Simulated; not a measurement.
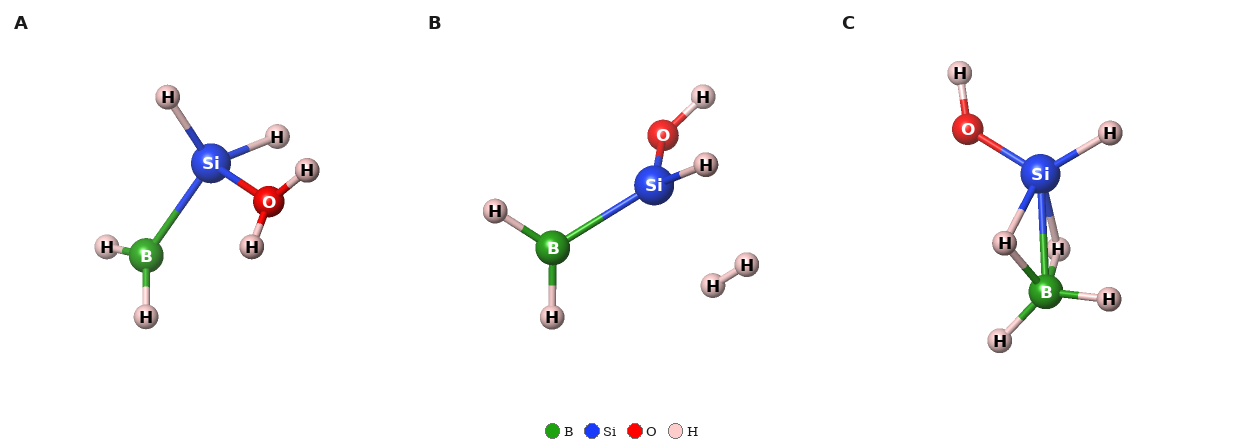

3 stationary structures of one formula. The species has charge +1 and is a spin singlet. Geometries: PBE0-D4/def2-TZVP. Electronic energies: RHF-CCSD(T) (frozen core)/def2-TZVPP, without zero-point energy. No frequency run is at hand to confirm each as a minimum. Each is one conformer, not always the lowest.

Question: Which structure is the most stable?

Answer: C is lowest; A lies 0.428 eV above it, B lies 1.128 eV above it.

Time and hardware: 3 timed runs behind this (CCSD(T)/def2-TZVPP; inputs of 9 atoms) took 32 to 34 s of wall time each, on 2 threads of Arm Neoverse V2. The hosts were shared, so the times are rough. The program was a development build.
